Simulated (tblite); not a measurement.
**Run report: C6H10OSi, nudged elastic band**

C6H10OSi, SMILES COC1=C[C@@H]([SiH3])C=C1, computed with GFN2-xTB climbing-image nudged elastic band, gas phase (tblite 0.8.0).

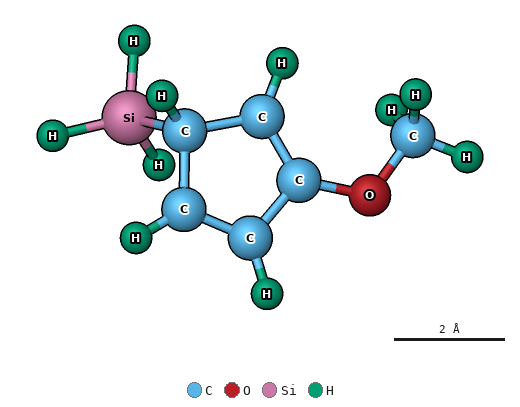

**Figure 1.** The input geometry (ball-and-stick view, seen at a tilt).

Input
```
{"job": {"xc": "GFN2-xTB", "basis": "xTB", "kind": "neb"}, "charge": 0, "multiplicity": 1}
C      2.916712     0.464197     0.298298
O      2.143672    -0.401764    -0.492734
C      0.840572    -0.538058    -0.125767
C      0.151132     0.025720     0.892134
C     -1.263003    -0.408395     0.806439
Si    -2.297040     1.115005     0.256261
C     -1.258657    -1.372358    -0.312309
C     -0.036592    -1.405914    -0.873019
H      3.916640     0.461668    -0.132613
H      2.512956     1.482644     0.282312
H      2.964732     0.117620     1.336331
H      0.511008     0.702999     1.643402
H     -1.679602    -0.793932     1.735082
H     -2.218778     2.124119     1.315731
H     -1.745176     1.630384    -0.992995
H     -3.691130     0.700529     0.084370
H     -2.127837    -1.922637    -0.622860
H      0.283129    -1.977189    -1.724598
```

The first line tells a small driver script what to run in tblite; the rest is the geometry in Å.

Launched with:
```bash
OMP_NUM_THREADS=1 python <driver script> task.json out
```

The program's output
```
image   E - E0 / eV
  0       0.0000
  1       0.0323
  2       0.1656
  3       0.4577
  4       0.1951
  5       0.0842
  6       0.0605
```

Key numbers

- outcome: converged
- forward barrier: 0.458 eV
- hardware: 1 CPU thread, shared host
- wall time: 3.8 s
- peak memory: 0.19 GiB

Hardware used: one thread of Intel Xeon Platinum 8488C. The machine was shared with other jobs.
